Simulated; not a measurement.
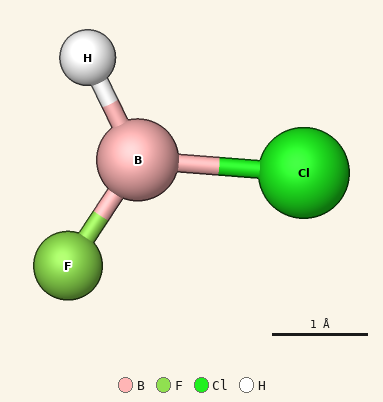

Figure 1. The structure as given in the input (ball-and-stick view, seen on its broad side).

## Run report: BHClF, molecular dynamics (part 1 of 5)

The run: molecular dynamics of BHClF. Method and program: RKS PBE-D4/cc-pVDZ.

It belongs to a series of runs on one base structure; here: dynamics from the start.

The input:
```yaml
crystal:
  periodic: [false, false, false]
  atoms:
    - { symbol: B, position_ang: [0.018105, 0.0, -0.019026] }
    - { symbol: F, position_ang: [0.039157, 0.0, 1.315865] }
    - { symbol: Cl, position_ang: [1.553321, 0.0, -0.881536] }
    - { symbol: H, position_ang: [-1.030283, 0.0, -0.620303] }
basis:
  gaussian: { orbitals: cc-pVDZ }
hamiltonian:
  xc: pbe
  dispersion: d4
md:
  timestep: 0.5
  n_steps: 150
  ensemble: nvt_nose_hoover
  temperature: 1000.0
  initial_velocities: maxwell_boltzmann
  seed: 782655
```

Launched with:
```bash
dft run input.yaml --threads 1 --pin off --max-ram 2048MiB --backend cpu --events-out ev --progress --plain --runs-dir out
```

Output:
```
Engine: dft, aarch64-unknown-linux-gnu
Functional definition: PBE
  parameter kappa = 0.804
  parameter beta = 0.06672455060314922
  exchange = pbe_x(kappa = kappa, mu = beta*pi^2/3)
  correlation = pbe_c(beta = beta)
612 factors; their error is unknown
mean field evaluation 1: about -15924.7524 eV, gradient 2.4e1 eV
mean field evaluation 2: about -15922.8632 eV, gradient 4.3e1 eV
mean field evaluation 4: about -15925.8341 eV, gradient 1.4e0 eV
mean field evaluation 8: about -15925.8398 eV, gradient 1.5e-2 eV
mean field evaluation 16: about -15925.7993 eV, gradient 7.6e-5 eV
mean field -15925.79927468 eV, -585.2623284500 hartree, gradient 7.6e-5 eV, S^2 0.000000; 0 other end points of the search recorded, 0 dependent functions left out
the calculation of the forces begins
reference -15925.79929818 eV, -585.2623293135 hartree; 16, 16 occupied and 35, 35 virtual orbitals, 612 factors
md step     0: t =     0.00 fs  T =  1000.0 K  F+E_penalty+E_count = -15925.84911555 eV  E_kin = 0.258520 eV  conserved = -15925.59059556 eV  (24 SCF iters)
these checks for a lower state are left out or cut short: starts, cluster_reference, orbital_swaps, neighbouring_geometries, increment
612 factors; their error is unknown
mean field -15925.78943509 eV, -585.2619668517 hartree, gradient 1.8e-5 eV, S^2 0.000000; 0 other end points of the search recorded, 0 dependent functions left out
the calculation of the forces begins
reference -15925.78945855 eV, -585.2619677140 hartree; 16, 16 occupied and 35, 35 virtual orbitals, 612 factors
md step     1: t =     0.50 fs  T =   961.3 K  F+E_penalty+E_count = -15925.83916194 eV  E_kin = 0.248522 eV  conserved = -15925.59063956 eV  (27 SCF iters, 3 dispersion substeps)
[... from here on the SCF iterations and repeated set-up lines of each step are left out, up to the last step ...]
md step     2: t =     1.00 fs  T =   851.7 K  F+E_penalty+E_count = -15925.81049459 eV  E_kin = 0.220175 eV  conserved = -15925.59032073 eV  (27 SCF iters, 3 dispersion substeps)
md step     3: t =     1.50 fs  T =   693.4 K  F+E_penalty+E_count = -15925.76889922 eV  E_kin = 0.179256 eV  conserved = -15925.58964548 eV  (26 SCF iters, 3 dispersion substeps)
md step     4: t =     2.00 fs  T =   528.5 K  F+E_penalty+E_count = -15925.72542703 eV  E_kin = 0.136618 eV  conserved = -15925.58881590 eV  (26 SCF iters, 3 dispersion substeps)
md step     5: t =     2.50 fs  T =   406.1 K  F+E_penalty+E_count = -15925.69315109 eV  E_kin = 0.104973 eV  conserved = -15925.58819041 eV  (26 SCF iters, 3 dispersion substeps)
md step     6: t =     3.00 fs  T =   362.4 K  F+E_penalty+E_count = -15925.68175050 eV  E_kin = 0.093686 eV  conserved = -15925.58808509 eV  (26 SCF iters, 3 dispersion substeps)
md step     7: t =     3.50 fs  T =   403.6 K  F+E_penalty+E_count = -15925.69285308 eV  E_kin = 0.104337 eV  conserved = -15925.58854748 eV  (26 SCF iters, 3 dispersion substeps)
md step     8: t =     4.00 fs  T =   503.1 K  F+E_penalty+E_count = -15925.71933592 eV  E_kin = 0.130062 eV  conserved = -15925.58932096 eV  (26 SCF iters, 3 dispersion substeps)
md step     9: t =     4.50 fs  T =   615.5 K  F+E_penalty+E_count = -15925.74908534 eV  E_kin = 0.159120 eV  conserved = -15925.59003660 eV  (27 SCF iters, 3 dispersion substeps)
md step    10: t =     5.00 fs  T =   697.0 K  F+E_penalty+E_count = -15925.77051831 eV  E_kin = 0.180181 eV  conserved = -15925.59043959 eV  (26 SCF iters, 3 dispersion substeps)
md step    11: t =     5.50 fs  T =   720.4 K  F+E_penalty+E_count = -15925.77657774 eV  E_kin = 0.186242 eV  conserved = -15925.59047446 eV  (27 SCF iters, 3 dispersion substeps)
md step    12: t =     6.00 fs  T =   679.9 K  F+E_penalty+E_count = -15925.76582332 eV  E_kin = 0.175770 eV  conserved = -15925.59023039 eV  (27 SCF iters, 3 dispersion substeps)
md step    13: t =     6.50 fs  T =   586.6 K  F+E_penalty+E_count = -15925.74128028 eV  E_kin = 0.151652 eV  conserved = -15925.58984344 eV  (27 SCF iters, 3 dispersion substeps)
md step    14: t =     7.00 fs  T =   461.3 K  F+E_penalty+E_count = -15925.70843750 eV  E_kin = 0.119257 eV  conserved = -15925.58942979 eV  (27 SCF iters, 3 dispersion substeps)
md step    15: t =     7.50 fs  T =   327.4 K  F+E_penalty+E_count = -15925.67343098 eV  E_kin = 0.084645 eV  conserved = -15925.58906279 eV  (27 SCF iters, 3 dispersion substeps)
md step    16: t =     8.00 fs  T =   206.4 K  F+E_penalty+E_count = -15925.64183369 eV  E_kin = 0.053354 eV  conserved = -15925.58877768 eV  (27 SCF iters, 3 dispersion substeps)
md step    17: t =     8.50 fs  T =   115.2 K  F+E_penalty+E_count = -15925.61804320 eV  E_kin = 0.029770 eV  conserved = -15925.58858588 eV  (27 SCF iters, 3 dispersion substeps)
md step    18: t =     9.00 fs  T =    65.3 K  F+E_penalty+E_count = -15925.60505685 eV  E_kin = 0.016890 eV  conserved = -15925.58848835 eV  (25 SCF iters, 3 dispersion substeps)
md step    19: t =     9.50 fs  T =    62.9 K  F+E_penalty+E_count = -15925.60441529 eV  E_kin = 0.016261 eV  conserved = -15925.58848381 eV  (18 SCF iters, 3 dispersion substeps)
md step    20: t =    10.00 fs  T =   108.2 K  F+E_penalty+E_count = -15925.61619323 eV  E_kin = 0.027961 eV  conserved = -15925.58857239 eV  (21 SCF iters, 3 dispersion substeps)
md step    21: t =    10.50 fs  T =   195.7 K  F+E_penalty+E_count = -15925.63899585 eV  E_kin = 0.050602 eV  conserved = -15925.58875537 eV  (27 SCF iters, 3 dispersion substeps)
md step    22: t =    11.00 fs  T =   314.6 K  F+E_penalty+E_count = -15925.66996056 eV  E_kin = 0.081327 eV  conserved = -15925.58903291 eV  (27 SCF iters, 3 dispersion substeps)
md step    23: t =    11.50 fs  T =   448.2 K  F+E_penalty+E_count = -15925.70479603 eV  E_kin = 0.115859 eV  conserved = -15925.58939593 eV  (27 SCF iters, 3 dispersion substeps)
md step    24: t =    12.00 fs  T =   575.2 K  F+E_penalty+E_count = -15925.73796852 eV  E_kin = 0.148699 eV  conserved = -15925.58981331 eV  (27 SCF iters, 3 dispersion substeps)
md step    25: t =    12.50 fs  T =   671.8 K  F+E_penalty+E_count = -15925.76324685 eV  E_kin = 0.173679 eV  conserved = -15925.59021702 eV  (27 SCF iters, 3 dispersion substeps)
md step    26: t =    13.00 fs  T =   716.0 K  F+E_penalty+E_count = -15925.77483236 eV  E_kin = 0.185108 eV  conserved = -15925.59049478 eV  (27 SCF iters, 3 dispersion substeps)
md step    27: t =    13.50 fs  T =   694.4 K  F+E_penalty+E_count = -15925.76912910 eV  E_kin = 0.179518 eV  conserved = -15925.59050796 eV  (26 SCF iters, 3 dispersion substeps)
md step    28: t =    14.00 fs  T =   609.9 K  F+E_penalty+E_count = -15925.74680639 eV  E_kin = 0.157669 eV  conserved = -15925.59015285 eV  (26 SCF iters, 3 dispersion substeps)
md step    29: t =    14.50 fs  T =   486.8 K  F+E_penalty+E_count = -15925.71418909 eV  E_kin = 0.125848 eV  conserved = -15925.58945907 eV  (26 SCF iters, 3 dispersion substeps)
md step    30: t =    15.00 fs  T =   367.9 K  F+E_penalty+E_count = -15925.68255925 eV  E_kin = 0.095103 eV  conserved = -15925.58865789 eV  (26 SCF iters, 3 dispersion substeps)
md step    31: t =    15.50 fs  T =   300.3 K  F+E_penalty+E_count = -15925.66449541 eV  E_kin = 0.077645 eV  conserved = -15925.58811928 eV  (26 SCF iters, 3 dispersion substeps)
md step    32: t =    16.00 fs  T =   315.3 K  F+E_penalty+E_count = -15925.66831274 eV  E_kin = 0.081513 eV  conserved = -15925.58813441 eV  (26 SCF iters, 3 dispersion substeps)
md step    33: t =    16.50 fs  T =   412.0 K  F+E_penalty+E_count = -15925.69378887 eV  E_kin = 0.106504 eV  conserved = -15925.58869994 eV  (26 SCF iters, 3 dispersion substeps)
md step    34: t =    17.00 fs  T =   557.8 K  F+E_penalty+E_count = -15925.73220784 eV  E_kin = 0.144213 eV  conserved = -15925.58951995 eV  (26 SCF iters, 3 dispersion substeps)
md step    35: t =    17.50 fs  T =   704.6 K  F+E_penalty+E_count = -15925.77070326 eV  E_kin = 0.182155 eV  conserved = -15925.59022219 eV  (27 SCF iters, 3 dispersion substeps)
md step    36: t =    18.00 fs  T =   808.9 K  F+E_penalty+E_count = -15925.79785133 eV  E_kin = 0.209129 eV  conserved = -15925.59057624 eV  (26 SCF iters, 3 dispersion substeps)
md step    37: t =    18.50 fs  T =   846.4 K  F+E_penalty+E_count = -15925.80732445 eV  E_kin = 0.218823 eV  conserved = -15925.59055536 eV  (26 SCF iters, 3 dispersion substeps)
md step    38: t =    19.00 fs  T =   814.4 K  F+E_penalty+E_count = -15925.79855489 eV  E_kin = 0.210545 eV  conserved = -15925.59026618 eV  (24 SCF iters, 3 dispersion substeps)
md step    39: t =    19.50 fs  T =   726.8 K  F+E_penalty+E_count = -15925.77530518 eV  E_kin = 0.187901 eV  conserved = -15925.58984963 eV  (26 SCF iters, 3 dispersion substeps)
md step    40: t =    20.00 fs  T =   606.4 K  F+E_penalty+E_count = -15925.74357038 eV  E_kin = 0.156762 eV  conserved = -15925.58942060 eV  (26 SCF iters, 3 dispersion substeps)
md step    41: t =    20.50 fs  T =   477.6 K  F+E_penalty+E_count = -15925.70977030 eV  E_kin = 0.123472 eV  conserved = -15925.58904918 eV  (27 SCF iters, 3 dispersion substeps)
md step    42: t =    21.00 fs  T =   362.4 K  F+E_penalty+E_count = -15925.67958245 eV  E_kin = 0.093675 eV  conserved = -15925.58876840 eV  (27 SCF iters, 3 dispersion substeps)
md step    43: t =    21.50 fs  T =   277.4 K  F+E_penalty+E_count = -15925.65736335 eV  E_kin = 0.071722 eV  conserved = -15925.58858858 eV  (27 SCF iters, 3 dispersion substeps)
md step    44: t =    22.00 fs  T =   233.8 K  F+E_penalty+E_count = -15925.64593912 eV  E_kin = 0.060448 eV  conserved = -15925.58851023 eV  (27 SCF iters, 3 dispersion substeps)
md step    45: t =    22.50 fs  T =   236.4 K  F+E_penalty+E_count = -15925.64655782 eV  E_kin = 0.061114 eV  conserved = -15925.58853161 eV  (27 SCF iters, 3 dispersion substeps)
md step    46: t =    23.00 fs  T =   284.0 K  F+E_penalty+E_count = -15925.65889342 eV  E_kin = 0.073407 eV  conserved = -15925.58865177 eV  (27 SCF iters, 3 dispersion substeps)
md step    47: t =    23.50 fs  T =   369.3 K  F+E_penalty+E_count = -15925.68106466 eV  E_kin = 0.095462 eV  conserved = -15925.58886993 eV  (27 SCF iters, 3 dispersion substeps)
md step    48: t =    24.00 fs  T =   479.2 K  F+E_penalty+E_count = -15925.70967083 eV  E_kin = 0.123891 eV  conserved = -15925.58918227 eV  (27 SCF iters, 3 dispersion substeps)
md step    49: t =    24.50 fs  T =   595.3 K  F+E_penalty+E_count = -15925.73989126 eV  E_kin = 0.153897 eV  conserved = -15925.58957235 eV  (27 SCF iters, 3 dispersion substeps)
md step    50: t =    25.00 fs  T =   694.7 K  F+E_penalty+E_count = -15925.76579230 eV  E_kin = 0.179587 eV  conserved = -15925.58999700 eV  (27 SCF iters, 3 dispersion substeps)
md step    51: t =    25.50 fs  T =   753.3 K  F+E_penalty+E_count = -15925.78107239 eV  E_kin = 0.194735 eV  conserved = -15925.59037242 eV  (26 SCF iters, 3 dispersion substeps)
md step    52: t =    26.00 fs  T =   751.0 K  F+E_penalty+E_count = -15925.78043797 eV  E_kin = 0.194156 eV  conserved = -15925.59057196 eV  (26 SCF iters, 3 dispersion substeps)
md step    53: t =    26.50 fs  T =   679.4 K  F+E_penalty+E_count = -15925.76156943 eV  E_kin = 0.175649 eV  conserved = -15925.59045624 eV  (26 SCF iters, 3 dispersion substeps)
md step    54: t =    27.00 fs  T =   549.1 K  F+E_penalty+E_count = -15925.72715272 eV  E_kin = 0.141952 eV  conserved = -15925.58995025 eV  (26 SCF iters, 3 dispersion substeps)
md step    55: t =    27.50 fs  T =   392.9 K  F+E_penalty+E_count = -15925.68579371 eV  E_kin = 0.101564 eV  conserved = -15925.58914684 eV  (26 SCF iters, 3 dispersion substeps)
md step    56: t =    28.00 fs  T =   259.3 K  F+E_penalty+E_count = -15925.65035930 eV  E_kin = 0.067047 eV  conserved = -15925.58834763 eV  (26 SCF iters, 3 dispersion substeps)
md step    57: t =    28.50 fs  T =   195.3 K  F+E_penalty+E_count = -15925.63330637 eV  E_kin = 0.050484 eV  conserved = -15925.58794142 eV  (24 SCF iters, 3 dispersion substeps)
md step    58: t =    29.00 fs  T =   224.1 K  F+E_penalty+E_count = -15925.64089411 eV  E_kin = 0.057944 eV  conserved = -15925.58814999 eV  (26 SCF iters, 3 dispersion substeps)
md step    59: t =    29.50 fs  T =   334.1 K  F+E_penalty+E_count = -15925.66993157 eV  E_kin = 0.086384 eV  conserved = -15925.58885750 eV  (26 SCF iters, 3 dispersion substeps)
md step    60: t =    30.00 fs  T =   484.4 K  F+E_penalty+E_count = -15925.70945965 eV  E_kin = 0.125235 eV  conserved = -15925.58970004 eV  (26 SCF iters, 3 dispersion substeps)
md step    61: t =    30.50 fs  T =   624.7 K  F+E_penalty+E_count = -15925.74611840 eV  E_kin = 0.161500 eV  conserved = -15925.59032132 eV  (27 SCF iters, 3 dispersion substeps)
md step    62: t =    31.00 fs  T =   715.6 K  F+E_penalty+E_count = -15925.76956723 eV  E_kin = 0.184994 eV  conserved = -15925.59055531 eV  (26 SCF iters, 3 dispersion substeps)
md step    63: t =    31.50 fs  T =   739.1 K  F+E_penalty+E_count = -15925.77522669 eV  E_kin = 0.191081 eV  conserved = -15925.59043331 eV  (26 SCF iters, 3 dispersion substeps)
md step    64: t =    32.00 fs  T =   698.5 K  F+E_penalty+E_count = -15925.76406775 eV  E_kin = 0.180572 eV  conserved = -15925.59008844 eV  (26 SCF iters, 3 dispersion substeps)
md step    65: t =    32.50 fs  T =   611.0 K  F+E_penalty+E_count = -15925.74074366 eV  E_kin = 0.157956 eV  conserved = -15925.58966108 eV  (27 SCF iters, 3 dispersion substeps)
md step    66: t =    33.00 fs  T =   500.2 K  F+E_penalty+E_count = -15925.71145941 eV  E_kin = 0.129322 eV  conserved = -15925.58925241 eV  (27 SCF iters, 3 dispersion substeps)
md step    67: t =    33.50 fs  T =   389.7 K  F+E_penalty+E_count = -15925.68234663 eV  E_kin = 0.100741 eV  conserved = -15925.58891749 eV  (28 SCF iters, 3 dispersion substeps)
md step    68: t =    34.00 fs  T =   299.1 K  F+E_penalty+E_count = -15925.65852736 eV  E_kin = 0.077316 eV  conserved = -15925.58867766 eV  (27 SCF iters, 3 dispersion substeps)
md step    69: t =    34.50 fs  T =   242.8 K  F+E_penalty+E_count = -15925.64372272 eV  E_kin = 0.062778 eV  conserved = -15925.58853630 eV  (27 SCF iters, 3 dispersion substeps)
md step    70: t =    35.00 fs  T =   229.6 K  F+E_penalty+E_count = -15925.64015433 eV  E_kin = 0.059366 eV  conserved = -15925.58849078 eV  (28 SCF iters, 3 dispersion substeps)
md step    71: t =    35.50 fs  T =   262.4 K  F+E_penalty+E_count = -15925.64854614 eV  E_kin = 0.067829 eV  conserved = -15925.58853849 eV  (28 SCF iters, 3 dispersion substeps)
md step    72: t =    36.00 fs  T =   338.2 K  F+E_penalty+E_count = -15925.66814303 eV  E_kin = 0.087433 eV  conserved = -15925.58867940 eV  (28 SCF iters, 3 dispersion substeps)
md step    73: t =    36.50 fs  T =   448.6 K  F+E_penalty+E_count = -15925.69672262 eV  E_kin = 0.115974 eV  conserved = -15925.58891437 eV  (28 SCF iters, 3 dispersion substeps)
md step    74: t =    37.00 fs  T =   579.5 K  F+E_penalty+E_count = -15925.73061248 eV  E_kin = 0.149800 eV  conserved = -15925.58924057 eV  (28 SCF iters, 3 dispersion substeps)
md step    75: t =    37.50 fs  T =   711.3 K  F+E_penalty+E_count = -15925.76477379 eV  E_kin = 0.183894 eV  conserved = -15925.58964116 eV  (24 SCF iters, 3 dispersion substeps)
md step    76: t =    38.00 fs  T =   820.9 K  F+E_penalty+E_count = -15925.79311620 eV  E_kin = 0.212206 eV  conserved = -15925.59006957 eV  (28 SCF iters, 3 dispersion substeps)
md step    77: t =    38.50 fs  T =   883.8 K  F+E_penalty+E_count = -15925.80929750 eV  E_kin = 0.228468 eV  conserved = -15925.59043538 eV  (28 SCF iters, 3 dispersion substeps)
md step    78: t =    39.00 fs  T =   880.6 K  F+E_penalty+E_count = -15925.80819981 eV  E_kin = 0.227666 eV  conserved = -15925.59060442 eV  (26 SCF iters, 3 dispersion substeps)
md step    79: t =    39.50 fs  T =   804.9 K  F+E_penalty+E_count = -15925.78800087 eV  E_kin = 0.208082 eV  conserved = -15925.59043495 eV  (27 SCF iters, 3 dispersion substeps)
md step    80: t =    40.00 fs  T =   670.2 K  F+E_penalty+E_count = -15925.75221984 eV  E_kin = 0.173264 eV  conserved = -15925.58986434 eV  (27 SCF iters, 3 dispersion substeps)
md step    81: t =    40.50 fs  T =   513.1 K  F+E_penalty+E_count = -15925.71042902 eV  E_kin = 0.132641 eV  conserved = -15925.58901498 eV  (27 SCF iters, 3 dispersion substeps)
md step    82: t =    41.00 fs  T =   384.5 K  F+E_penalty+E_count = -15925.67615371 eV  E_kin = 0.099404 eV  conserved = -15925.58822100 eV  (26 SCF iters, 3 dispersion substeps)
md step    83: t =    41.50 fs  T =   330.8 K  F+E_penalty+E_count = -15925.66173687 eV  E_kin = 0.085528 eV  conserved = -15925.58787865 eV  (27 SCF iters, 3 dispersion substeps)
md step    84: t =    42.00 fs  T =   371.9 K  F+E_penalty+E_count = -15925.67245572 eV  E_kin = 0.096146 eV  conserved = -15925.58817752 eV  (26 SCF iters, 3 dispersion substeps)
md step    85: t =    42.50 fs  T =   490.9 K  F+E_penalty+E_count = -15925.70373535 eV  E_kin = 0.126898 eV  conserved = -15925.58895203 eV  (26 SCF iters, 3 dispersion substeps)
md step    86: t =    43.00 fs  T =   642.8 K  F+E_penalty+E_count = -15925.74354898 eV  E_kin = 0.166183 eV  conserved = -15925.58980984 eV  (27 SCF iters, 3 dispersion substeps)
md step    87: t =    43.50 fs  T =   776.3 K  F+E_penalty+E_count = -15925.77821948 eV  E_kin = 0.200678 eV  conserved = -15925.59040134 eV  (27 SCF iters, 3 dispersion substeps)
md step    88: t =    44.00 fs  T =   853.1 K  F+E_penalty+E_count = -15925.79777540 eV  E_kin = 0.220531 eV  conserved = -15925.59058615 eV  (26 SCF iters, 3 dispersion substeps)
md step    89: t =    44.50 fs  T =   857.8 K  F+E_penalty+E_count = -15925.79833836 eV  E_kin = 0.221770 eV  conserved = -15925.59041796 eV  (26 SCF iters, 3 dispersion substeps)
md step    90: t =    45.00 fs  T =   796.4 K  F+E_penalty+E_count = -15925.78157583 eV  E_kin = 0.205879 eV  conserved = -15925.59004004 eV  (26 SCF iters, 3 dispersion substeps)
md step    91: t =    45.50 fs  T =   688.0 K  F+E_penalty+E_count = -15925.75266342 eV  E_kin = 0.177860 eV  conserved = -15925.58959300 eV  (27 SCF iters, 3 dispersion substeps)
md step    92: t =    46.00 fs  T =   557.5 K  F+E_penalty+E_count = -15925.71813082 eV  E_kin = 0.144123 eV  conserved = -15925.58917443 eV  (27 SCF iters, 3 dispersion substeps)
md step    93: t =    46.50 fs  T =   429.0 K  F+E_penalty+E_count = -15925.68428103 eV  E_kin = 0.110915 eV  conserved = -15925.58883584 eV  (25 SCF iters, 3 dispersion substeps)
md step    94: t =    47.00 fs  T =   322.7 K  F+E_penalty+E_count = -15925.65630942 eV  E_kin = 0.083416 eV  conserved = -15925.58859669 eV  (27 SCF iters, 3 dispersion substeps)
md step    95: t =    47.50 fs  T =   252.9 K  F+E_penalty+E_count = -15925.63794268 eV  E_kin = 0.065367 eV  conserved = -15925.58846022 eV  (27 SCF iters, 3 dispersion substeps)
```

Timing: the PBE-D4/cc-pVDZ dynamics run behind this (4 atoms in its input) took 2.1 min on one thread of Arm Neoverse V1, with a peak memory of 0.087 GiB. The host was shared, so the time is rough. The program was a development build.
